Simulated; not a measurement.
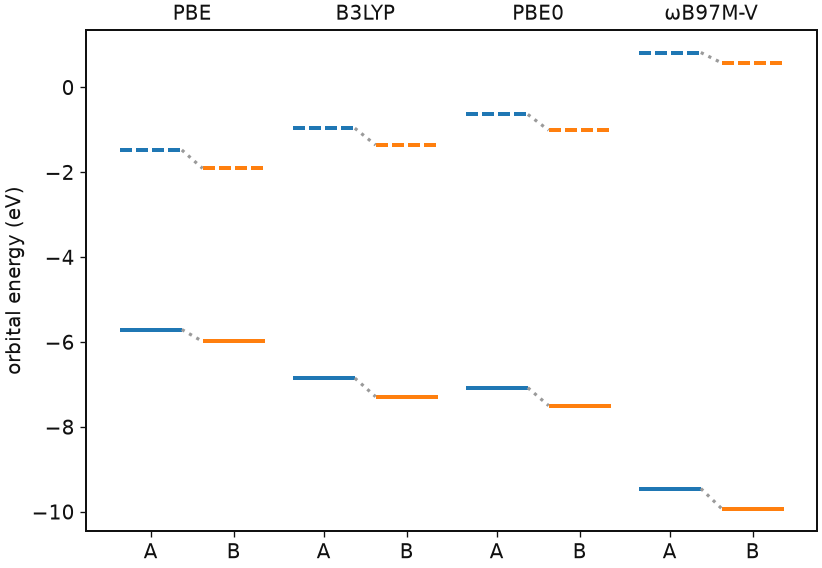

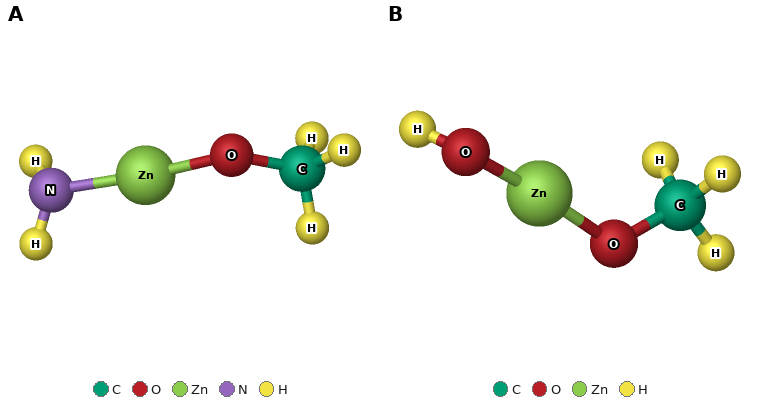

One change: A, CH₅NOZn (SMILES C[O][Zn][NH2]), becomes B, CH₄O₂Zn (SMILES C[O][Zn][OH]). NH₂ on Zn is replaced by OH. HOMO (solid) and LUMO (dashed) computed in def2-TZVPP at PBE0-D4/def2-TZVP geometries, both minima by their frequencies, gas phase. Empty levels above zero depend strongly on the basis.

### What does the change do to HOMO and LUMO?

PBE: the HOMO falls by 0.28 eV, the LUMO falls by 0.43 eV, and the separation goes from 4.23 to 4.08 eV. B3LYP: the HOMO falls by 0.44 eV, the LUMO falls by 0.40 eV, and the separation goes from 5.89 to 5.93 eV. PBE0: the HOMO falls by 0.42 eV, the LUMO falls by 0.37 eV, and the separation goes from 6.44 to 6.49 eV. ωB97M-V: the HOMO falls by 0.47 eV, the LUMO falls by 0.24 eV, and the separation goes from 10.27 to 10.50 eV.

### Do the functionals agree on the effect?

They agree on the direction for both levels; the HOMO shift lies between −0.47 and −0.28 eV and the LUMO shift between −0.43 and −0.24 eV, while the separations themselves differ by up to 6.4 eV between functionals.

Note: one conformer of each flexible molecule.
